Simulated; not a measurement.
# Single-point calculation of Ti22Bi2O48

Ti22Bi2O48 (defect cell, 72 atoms in the cell), computed with DFT, r2SCAN, PAW, plane waves.

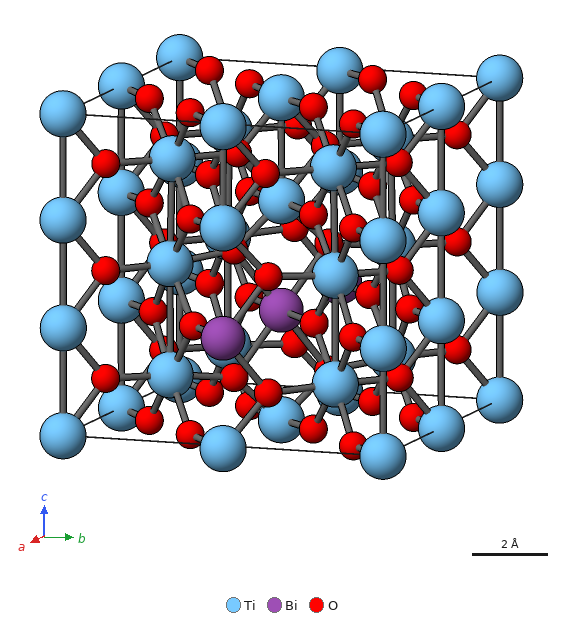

**Figure 1.** The structure (ball-and-stick view of the cell of the calculation, seen slightly off an axis).

Key numbers

| quantity | value |
| --- | --- |
| outcome | converged |
| electrons treated | 582 |
| free energy | −107307.6324 eV |
| Fermi energy | 10.757 eV |
| largest force (length of the vector) | 0.286 eV/Å |
| hardware | 1 × NVIDIA GB300 Max-Q, 8 threads of Arm Neoverse-V2, 125 GiB of memory available, shared host |
| wall time | 4.7 s (CPU time 12 s) |
| peak memory | 3.1 GiB |

Remarks

Spin–orbit coupling is left out, which matters for Bi. The k-point mesh may be coarse for a cell of this size, so the results may not be converged.

Input
```yaml
crystal:
  lattice:
    - [9.182828, 0.000000, 0.000000]
    - [0.000000, 9.182828, 0.000000]
    - [0.000000, 0.000000, 8.816612]
  atoms:
    - { symbol: Ti, position: [0.001287, 0.000354, 0.999193] }
    - { symbol: Ti, position: [0.000523, 0.001113, 0.333980] }
    - { symbol: Ti, position: [0.999361, 0.999781, 0.668804] }
    - { symbol: Ti, position: [0.001197, 0.500814, 0.991016] }
    - { symbol: Ti, position: [0.999060, 0.499354, 0.675975] }
    - { symbol: Ti, position: [0.500819, 0.000753, 0.998358] }
    - { symbol: Ti, position: [0.499652, 0.999790, 0.332833] }
    - { symbol: Ti, position: [0.500109, 0.999685, 0.667527] }
    - { symbol: Ti, position: [0.500376, 0.500097, 0.993396] }
    - { symbol: Ti, position: [0.500608, 0.500962, 0.673686] }
    - { symbol: Ti, position: [0.249212, 0.241117, 0.163610] }
    - { symbol: Ti, position: [0.248398, 0.240130, 0.502192] }
    - { symbol: Ti, position: [0.256895, 0.248806, 0.832302] }
    - { symbol: Ti, position: [0.254025, 0.758445, 0.161004] }
    - { symbol: Ti, position: [0.252329, 0.757481, 0.506488] }
    - { symbol: Ti, position: [0.245707, 0.748524, 0.833473] }
    - { symbol: Ti, position: [0.747854, 0.242862, 0.159889] }
    - { symbol: Ti, position: [0.745742, 0.241421, 0.504826] }
    - { symbol: Ti, position: [0.755242, 0.252025, 0.832682] }
    - { symbol: Ti, position: [0.752806, 0.760793, 0.164877] }
    - { symbol: Ti, position: [0.752048, 0.760182, 0.502462] }
    - { symbol: Ti, position: [0.743476, 0.751200, 0.834274] }
    - { symbol: Bi, position: [0.000172, 0.500161, 0.333561] }
    - { symbol: Bi, position: [0.500630, 0.500021, 0.333610] }
    - { symbol: O, position: [0.152701, 0.148526, 0.995350] }
    - { symbol: O, position: [0.147929, 0.146862, 0.333151] }
    - { symbol: O, position: [0.152745, 0.148677, 0.671733] }
    - { symbol: O, position: [0.147753, 0.656512, 0.998685] }
    - { symbol: O, position: [0.165030, 0.653928, 0.333567] }
    - { symbol: O, position: [0.147595, 0.656491, 0.668291] }
    - { symbol: O, position: [0.656230, 0.144296, 0.995747] }
    - { symbol: O, position: [0.648596, 0.153536, 0.333346] }
    - { symbol: O, position: [0.656316, 0.144120, 0.671228] }
    - { symbol: O, position: [0.653575, 0.655894, 0.000881] }
    - { symbol: O, position: [0.672445, 0.665485, 0.333568] }
    - { symbol: O, position: [0.653739, 0.656004, 0.666590] }
    - { symbol: O, position: [0.346672, 0.344575, 0.000367] }
    - { symbol: O, position: [0.327062, 0.336340, 0.333396] }
    - { symbol: O, position: [0.346836, 0.344675, 0.666138] }
    - { symbol: O, position: [0.344300, 0.856129, 0.995983] }
    - { symbol: O, position: [0.351893, 0.846900, 0.333696] }
    - { symbol: O, position: [0.344406, 0.855990, 0.671116] }
    - { symbol: O, position: [0.852882, 0.343860, 0.998760] }
    - { symbol: O, position: [0.834833, 0.346847, 0.333473] }
    - { symbol: O, position: [0.852785, 0.343940, 0.668346] }
    - { symbol: O, position: [0.847761, 0.851987, 0.995153] }
    - { symbol: O, position: [0.853721, 0.852907, 0.333700] }
    - { symbol: O, position: [0.847741, 0.852149, 0.671885] }
    - { symbol: O, position: [0.099691, 0.395344, 0.153086] }
    - { symbol: O, position: [0.099410, 0.394907, 0.513884] }
    - { symbol: O, position: [0.101422, 0.404970, 0.833463] }
    - { symbol: O, position: [0.097797, 0.902529, 0.166045] }
    - { symbol: O, position: [0.097935, 0.902927, 0.501263] }
    - { symbol: O, position: [0.096289, 0.901821, 0.833514] }
    - { symbol: O, position: [0.604938, 0.390052, 0.135684] }
    - { symbol: O, position: [0.605824, 0.390606, 0.531728] }
    - { symbol: O, position: [0.601918, 0.400220, 0.833609] }
    - { symbol: O, position: [0.597896, 0.904087, 0.166923] }
    - { symbol: O, position: [0.597751, 0.904054, 0.500192] }
    - { symbol: O, position: [0.593326, 0.899348, 0.833585] }
    - { symbol: O, position: [0.403077, 0.096743, 0.166906] }
    - { symbol: O, position: [0.402886, 0.096698, 0.500061] }
    - { symbol: O, position: [0.407110, 0.101053, 0.833445] }
    - { symbol: O, position: [0.394734, 0.609397, 0.136179] }
    - { symbol: O, position: [0.395407, 0.610048, 0.530955] }
    - { symbol: O, position: [0.398441, 0.600193, 0.833599] }
    - { symbol: O, position: [0.902673, 0.097571, 0.166239] }
    - { symbol: O, position: [0.902789, 0.098036, 0.500987] }
    - { symbol: O, position: [0.904438, 0.098756, 0.833702] }
    - { symbol: O, position: [0.900612, 0.605213, 0.153172] }
    - { symbol: O, position: [0.900318, 0.604970, 0.514064] }
    - { symbol: O, position: [0.898978, 0.595546, 0.833676] }
  symmetry: { detect: false }
kpoints:
  mp_grid: { grid: [1, 1, 1], shift: [0.25, 0.25, 0.25] }
hamiltonian:
  xc: r2scan
scf:
  occupations: { method: fermi_dirac, width: 0.01 }
output:
  forces: true
  eigenvalues: true
  populations: true
  eigenstates: { kpoints: [[0.25, 0.25, 0.25]], e_range: [-6.0, 6.0], localisation: true }
```

Command:
```bash
dft run in.yaml --threads 8 --pin off --max-ram 118750MiB --runs-dir r --events-out ev --progress --plain --backend cuda --devices 0,
```

The program's output
```
Pseudopotentials: kind: paw
Functional definition: r2SCAN
  parameter k0 = 0.174
  parameter k1 = 0.065
  parameter a1 = 4.9479
  exchange = r2scan_x(k0 = k0, k1 = k1, a1 = a1)
  correlation = r2scan_c
Crystal: 72 atoms, lattice volume = 743.455 Å³
Basis set: ecut = 500 eV, 18861 PW (Γ), exchange–correlation on 288×288×288 points (64 copies of the dense FFT grid, shifted against one another)
Bands: 363, of which v1, the nominal top of the filled ones, is band 291 counted from 1 (290 counted from 0)
Symmetry: 1 space group operations
k-points: 1
Non-local potential: Ti, projectors of the file, l = 0: 3, l = 1: 2, l = 2: 3, l = 3: 1
Non-local potential: Bi, projectors of the file, l = 0: 2, l = 1: 2, l = 2: 2, l = 3: 2
Non-local potential: O, projectors of the file, l = 0: 2, l = 1: 2, l = 2: 1
PAW form: soft (Blöchl's): semilocal exchange-correlation on the pseudo side does not see the compensation charge
PAW frozen core: Ti, regenerated for the run's functional (the file was generated under x = pbe(κ = 0.804, μ = 0.2195149727645171), c = pbe(β = 0.06672455060314922))
PAW frozen core: Bi, regenerated for the run's functional (the file was generated under x = pbe(κ = 0.804, μ = 0.2195149727645171), c = pbe(β = 0.06672455060314922))
PAW frozen core: O, regenerated for the run's functional (the file was generated under x = pbe(κ = 0.804, μ = 0.2195149727645171), c = pbe(β = 0.06672455060314922))
PAW one-centre angular grid: Ti, 590 points (default); XC on 160 Gauss nodes
PAW one-centre angular grid: Bi, 590 points (default); XC on 160 Gauss nodes
PAW one-centre angular grid: O, 302 points (default); XC on 160 Gauss nodes
Initial density: superposition of atomic densities (neutral atoms: chi_scale 0, normalization atom), corrected by the library's trained network
Initial wavefunctions: pseudopotential atomic-orbital guess
Functional: x = r2scan, c = r2scan; τ floored in thin density (d = 2e-4 eV/Å³)
SCF iter   1: F=—  HF=-107307.307132 eV  |F-HF|=—  |Δ(HF+E_count)|=         —  Δρ=2.69e-2  dr2=6.49e0  dr2_τ=4.81e0  ethr=1.77e-3  ⟨swp⟩=7.0  Hψ=1297  notcnv=0  defer=36
preconditioner: auto → Resta (q_TF=auto, 2.619 Å⁻¹)  ε∞=6.5  [insulator: Δε(μ)=1.254 eV  Ē_g=11.750 eV  σ=0.010 eV  W_gap=1.00  n_scr=234 (ndim 8)  ℏωp=27.4 eV  f_vac=0.016  D(μ)=0.00/eV (n_scr^D=0)  ε∞_Penn≈6.5]
SCF iter   2: F=—  HF=-107307.690928 eV  |F-HF|=—  |Δ(HF+E_count)|=   3.84e-1  Δρ=1.18e-2  dr2=5.22e-1  dr2_τ=3.06e-1  ethr=1.12e-3  ⟨swp⟩=3.0  Hψ=713  notcnv=0  defer=68
SCF iter   3: F=—  HF=-107307.636076 eV  |F-HF|=—  |Δ(HF+E_count)|=   5.49e-2  Δρ=4.24e-3  dr2=9.53e-2  dr2_τ=6.83e-3  ethr=8.97e-5  ⟨swp⟩=3.0  Hψ=487  notcnv=0  defer=68
SCF iter   4: F=—  HF=-107307.634671 eV  |F-HF|=—  |Δ(HF+E_count)|=   1.40e-3  Δρ=1.44e-3  dr2=1.08e-2  dr2_τ=1.82e-3  ethr=1.64e-5  ⟨swp⟩=3.0  Hψ=442  notcnv=0  defer=68
SCF iter   5: F=—  HF=-107307.637636 eV  |F-HF|=—  |Δ(HF+E_count)|=   2.96e-3  Δρ=4.55e-4  dr2=1.62e-3  dr2_τ=2.21e-4  ethr=1.86e-6  ⟨swp⟩=3.0  Hψ=508  notcnv=0  defer=68
SCF iter   6: F=—  HF=-107307.627925 eV  |F-HF|=—  |Δ(HF+E_count)|=   9.71e-3  Δρ=1.73e-4  dr2=2.57e-4  dr2_τ=2.54e-5  ethr=2.79e-7  ⟨swp⟩=2.0  Hψ=489  notcnv=0  defer=68
SCF iter   7: F=—  HF=-107307.627887 eV  |F-HF|=—  |Δ(HF+E_count)|=   3.88e-5  Δρ=7.80e-5  dr2=4.43e-5  dr2_τ=5.84e-6  ethr=4.42e-8  ⟨swp⟩=2.0  Hψ=475  notcnv=0  defer=68
SCF iter   8: F=—  HF=-107307.632372 eV  |F-HF|=—  |Δ(HF+E_count)|=   4.49e-3  Δρ=2.62e-5  dr2=5.09e-6  dr2_τ=4.75e-7  ethr=7.62e-9  ⟨swp⟩=2.0  Hψ=564  notcnv=0  defer=68
SCF iter   9: F=—  HF=-107307.632373 eV  |F-HF|=—  |Δ(HF+E_count)|=   9.16e-7  Δρ=1.24e-5  dr2=1.24e-6  dr2_τ=1.34e-7  ethr=8.74e-10  ⟨swp⟩=2.0  Hψ=503  notcnv=0  defer=68
SCF iter  10: F=—  HF=-107307.632373 eV  |F-HF|=—  |Δ(HF+E_count)|=   8.57e-8  Δρ=4.05e-6  dr2=1.16e-7  dr2_τ=1.62e-8  ethr=2.13e-10  ⟨swp⟩=2.0  Hψ=522  notcnv=0  defer=68
SCF iter  11: F=-107307.632373 eV  HF=-107307.632373 eV  |F-HF|=3.89e-9  |Δ(HF+E_count)|=   3.33e-8  Δρ=1.70e-6  dr2=1.91e-8  dr2_τ=2.09e-9  ethr=1.72e-11  ⟨swp⟩=11.0  Hψ=1426  notcnv=0
SCF 1 converged in 11 iterations: F = -107307.632373 eV  dr2 = 1.91e-8
  greatest PAW one-centre occupation: 1.000 electrons in one spin orbital (limit 2), on the Ti atom at site 8 (counted from 0), in its partial waves of l = 1
```

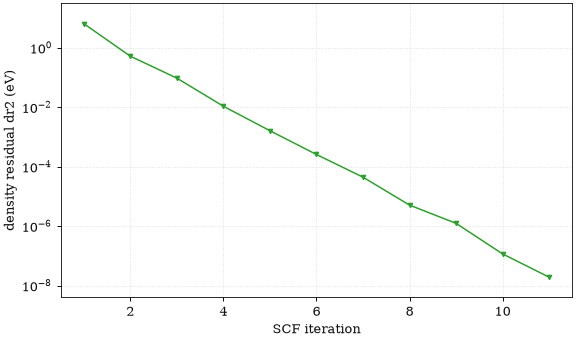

**Figure 2.** Convergence of the self-consistent field: density residual dr2 against the SCF iteration. The residual falls at every step.

```
NSCF: frozen V_eff on 1 k-points
SCF converged after 11 iterations
Free energy (F): -107307.632373 eV
Harris-Foulkes:  -107307.632373 eV  (|F-HF|=3.89e-9)
Internal energy: -107307.632373 eV  (E = F + TS)
E sigma→0 (E₀):  -107307.632373 eV
Fermi energy:    10.756644 eV
--- Per-component energies (eV) ---
  E_band       = -4723.671029
  E_kinetic    = 15140.884991
  E_local      = -37465.216426  (includes V_loc(G=0)·N_el)
  E_nonlocal   = 3450.741321
  E_hartree    = 14112.875191
  E_xc         = -5900.412835
  E_vxc        = -8377.894684  (∫ρ·V_xc dr)
  E_paw        = -52260.591851  (= ΣΔE_a)
  E_vpaw       = -6246.764455  (= ΣTr[D̂ρ^β])
  E_aug_tail   = 0.053612  (compensation charges beyond the density's cutoff)
  E_vtau       = 548.775654  (kinetic-family band-sum trace: ∫τ·v_τ [+ j·A + Jᵃ·Aᵃ] dr)
  E_ewald      = -44380.608249
  E_core_change = -5.358127  (= ΣΔE_core)
  E_smearing   = -0.000000  (= −TS)
  E_closure    = -0.000000  (closes the sum)
  Σ components = -107307.632373   (vs F -107307.632373, Δ=0.00e0)
--- Forces (eV/Å), atoms counted from 1 ---
  atom   1  Ti    -0.00915013     0.00270722    -0.04122395
  atom   2  Ti     0.00876269    -0.02335496    -0.00746766
  atom   3  Ti     0.00999315     0.00929564     0.03163777
  atom   4  Ti     0.00360243     0.00371614     0.04067824
  atom   5  Ti    -0.00054803    -0.00862021    -0.03730594
  atom   6  Ti    -0.00585239    -0.00284230     0.00663805
  atom   7  Ti     0.01399092     0.00593427     0.01665402
  atom   8  Ti    -0.00308017     0.00499602     0.01943793
  atom   9  Ti     0.00503103     0.00416689     0.06837773
  atom  10  Ti    -0.01140266    -0.01679424    -0.06483199
  atom  11  Ti     0.01298390    -0.01311438     0.00669154
  atom  12  Ti     0.01016452    -0.00757100     0.00152006
  atom  13  Ti    -0.00027845     0.00772720     0.01992731
  atom  14  Ti     0.04095077    -0.01801818    -0.01505262
  atom  15  Ti     0.04649679    -0.01924680     0.02339903
  atom  16  Ti     0.01148525     0.00513724    -0.00632344
  atom  17  Ti    -0.04113552     0.01505766    -0.00765456
  atom  18  Ti    -0.02843619     0.02156616     0.05287402
  atom  19  Ti    -0.01714178    -0.00732025     0.02335268
  atom  20  Ti    -0.02222967     0.00368953    -0.01325544
  atom  21  Ti    -0.02242745     0.00181550     0.01234196
  atom  22  Ti     0.00582694     0.00372130    -0.01282751
  atom  23  Bi    -0.00791830     0.00028838     0.00334813
  atom  24  Bi     0.00120269     0.00191553    -0.00154632
  atom  25  O     -0.00978901    -0.01891777     0.02741524
  atom  26  O     -0.02054658    -0.00709634     0.00195650
  atom  27  O     -0.01576843    -0.02463947    -0.03473639
  atom  28  O     -0.04536980    -0.02486781    -0.00563812
  atom  29  O     -0.19723626    -0.20352795     0.00028334
  atom  30  O     -0.03900161    -0.01927349     0.00733361
  atom  31  O     -0.00320618    -0.02422322     0.00455699
  atom  32  O     -0.03774451    -0.02365738    -0.00965736
  atom  33  O     -0.00933917    -0.02767401    -0.02147956
  atom  34  O     -0.01549265    -0.00845617    -0.00266281
  atom  35  O     -0.01922368    -0.03485027     0.00092517
  atom  36  O     -0.01256741    -0.00383214     0.00690923
  atom  37  O      0.01413461     0.00670867    -0.01418303
  atom  38  O      0.02422514     0.03021765    -0.00145014
  atom  39  O      0.01786761     0.01047530     0.00742223
  atom  40  O      0.01331050     0.02875607     0.00905550
  atom  41  O      0.02508640     0.01852393    -0.00605597
  atom  42  O      0.00404437     0.02217935    -0.01056117
  atom  43  O      0.04039715     0.02364490    -0.01623771
  atom  44  O      0.20355599     0.20058538    -0.00872503
  atom  45  O      0.04403799     0.02395066    -0.00360751
  atom  46  O      0.01501205     0.02115606     0.03549788
  atom  47  O      0.01884631     0.02365636     0.00465292
  atom  48  O      0.01058832     0.01577426    -0.02935493
  atom  49  O     -0.10856905     0.10871641     0.20951676
  atom  50  O     -0.10554227     0.11776127    -0.21234376
  atom  51  O      0.00227832    -0.00342474    -0.00333037
  atom  52  O      0.00712775    -0.00443270     0.02314881
  atom  53  O      0.00267267    -0.00289490    -0.02030892
  atom  54  O      0.00589453    -0.02087044     0.00254655
  atom  55  O     -0.00082220     0.01155993     0.07938208
  atom  56  O     -0.00614976     0.00948988    -0.09140690
  atom  57  O     -0.01536123     0.02868649    -0.00393061
  atom  58  O      0.01152788    -0.00890434    -0.00770965
  atom  59  O      0.01452851    -0.00981426    -0.00388275
  atom  60  O      0.02885012    -0.02232864    -0.00697310
  atom  61  O     -0.01898085     0.01136448    -0.01451723
  atom  62  O     -0.01159839     0.00735669     0.00085902
  atom  63  O     -0.02702286     0.01978646    -0.00770420
  atom  64  O      0.00357656    -0.00445739     0.08235457
  atom  65  O     -0.00046811    -0.00444097    -0.08059058
  atom  66  O      0.01696298    -0.02357148    -0.00037836
  atom  67  O     -0.00647761     0.00801971     0.01303203
  atom  68  O     -0.01146414     0.00613937    -0.01543004
  atom  69  O     -0.00419301     0.01700613    -0.00076670
  atom  70  O      0.10827539    -0.11360927     0.21383546
  atom  71  O      0.11085820    -0.10879796    -0.21572371
  atom  72  O     -0.00265344     0.00217735    -0.00072217
  max |Σ_I F_I| component: 3.86e-5 eV/Å
--- Band table (eV) ---
  k-point 0: bands = ["-49.7724", "-49.7330", "-49.7266", "-49.7027", "-49.6907", "-49.5911", "-49.5870", "-49.5835", "-49.5806", "-49.5742", ... 153 levels left out ..., "4.4813", "4.5171", "4.5398", "4.5590", "4.6020", "4.6203", "4.6563", "4.6679", "4.6914", "4.7258", "4.7516", "4.7661", "4.8184", "4.8462", "4.8739", "4.8780", "4.9084", "4.9243", "4.9691", "5.0056", "5.0188", "5.0253", "5.0497", "5.0792", "5.1176", "5.1311", "5.1873", "5.2272", "5.2865",
      "5.3313", "5.3401", "5.4167", "5.4454", "5.5114", "5.5194", "5.5699", "5.6038", "5.6216", "5.6356", "5.7228", "5.7665", "5.8221", "5.8650", "5.9103", "5.9962", "6.0094", "6.0333", "6.0966", "6.1008", "6.1410", "6.1951", "6.2533", "6.2647", "6.2803", "6.3002", "6.3467", "6.3662", "6.4436", "6.4802", "6.4997", "6.5059", "6.5915", "6.6042", "6.6323", "6.6576", "6.7089", "6.7322", "6.7681", "6.8057",
      "6.8387", "6.9038", "6.9268", "6.9829", "7.0023", "7.0221", "7.0680", "7.1002", "7.1588", "7.1768", "7.2186", "7.2579", "7.2971", "7.3547", "7.3673", "7.3962", "7.4580", "7.4668", "7.5423", "7.5644", "7.5757", "7.5969", "7.6203", "7.6452", "7.6807", "7.6965", "7.7145", "7.7424", "7.7851", "7.7898", "7.8215", "7.8479", "7.9099", "7.9380", "7.9616", "8.0310", "8.0649", "8.1139", "8.1460", "8.1646",
      "8.2107", "8.2414", "8.2864", "8.3327", "8.3547", "8.3884", "8.4030", "8.4408", "8.4764", "8.5636", "8.5751", "8.6034", "8.6362", "8.6690", "8.7592", "8.8579", "8.8694", "9.2306", "10.3209", "11.1924", "11.8619", "11.9090", "11.9449", "12.0459", "12.0972", "12.1467", "12.1566", "12.1965", "12.2379", "12.2966", "12.3106", "12.3528", "12.3833", "12.4305", "12.4448", "12.4821", "12.5023", "12.5253", "12.5485", "12.5889",
      "12.6043", "12.6337", "12.6652", "12.6789", "12.7467", "12.7527", "12.7837", "12.7929", "12.8567", "12.8768", "12.9041", "12.9077", "12.9207", "12.9564", "13.0019", "13.0192", "13.0616", "13.0977", "13.1292", "13.1350", "13.1811", "13.1858", "13.2031", "13.2153", "13.2341", "13.2476", "13.2901", "13.3052", "13.3744", "13.4084", "13.4434", "13.4891", "13.5063", "13.5115", "13.6051", "13.6545", "13.6877", "13.7013", "13.7477", "13.7979",
      "13.8505", "13.8896", "13.9045", "13.9135", "14.0086", "14.3584", "14.7932", "14.8278", "14.9922", "15.0579", "15.1117"]
--- Löwdin populations: 72 sites ---
  site symbol       q [e]
     0     Ti     10.5538
     1     Ti     10.5656
     2     Ti     10.5540
     3     Ti     10.5612
     4     Ti     10.5611
     5     Ti     10.5522
     6     Ti     10.5548
     7     Ti     10.5520
     8     Ti     10.6005
     9     Ti     10.6007
    10     Ti     10.5626
    11     Ti     10.5619
    12     Ti     10.5630
    13     Ti     10.5620
    14     Ti     10.5614
    15     Ti     10.5571
    16     Ti     10.5620
    17     Ti     10.5625
    18     Ti     10.5572
    19     Ti     10.5619
    20     Ti     10.5624
    21     Ti     10.5629
    22     Bi     12.8694
    23     Bi     13.3824
    24      O      6.6883
    25      O      6.6977
    26      O      6.6873
    27      O      6.6756
    28      O      6.7636
    29      O      6.6776
    30      O      6.6690
    31      O      6.7039
    32      O      6.6715
    33      O      6.6845
    34      O      6.7040
    35      O      6.6847
    36      O      6.6838
    37      O      6.7048
    38      O      6.6836
    39      O      6.6720
    40      O      6.7036
    41      O      6.6698
    42      O      6.6774
    43      O      6.7643
    44      O      6.6752
    45      O      6.6879
    46      O      6.6972
    47      O      6.6886
    48      O      6.7427
    49      O      6.7436
    50      O      6.6525
    51      O      6.7015
    52      O      6.7020
    53      O      6.6756
    54      O      6.6943
    55      O      6.6934
    56      O      6.6862
    57      O      6.6878
    58      O      6.6876
    59      O      6.6651
    60      O      6.6872
    61      O      6.6884
    62      O      6.6659
    63      O      6.6957
    64      O      6.6956
    65      O      6.6857
    66      O      6.7018
    67      O      6.7015
    68      O      6.6762
    69      O      6.7438
    70      O      6.7427
    71      O      6.6529
  spilling = 0.003557 (of n_electrons = 582.000000)
```

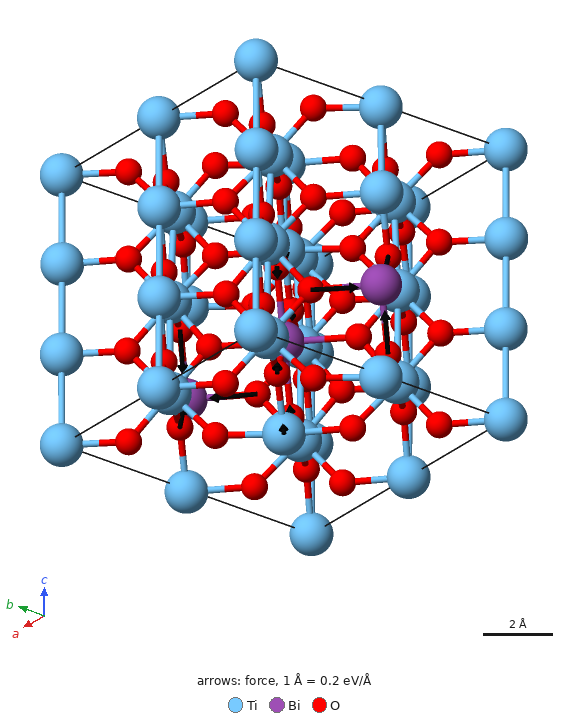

**Figure 3.** Forces on the atoms as black arrows (ball-and-stick view of the cell of the calculation, seen at an oblique angle); the smallest are left out. The largest act on O44 (0.29 eV/Å); O29 (0.28 eV/Å); O50, O70, O71 (0.27 eV/Å); O49 (0.26 eV/Å), among others. Atoms are counted from 1 in the order of the input and aren't labelled in the picture. 
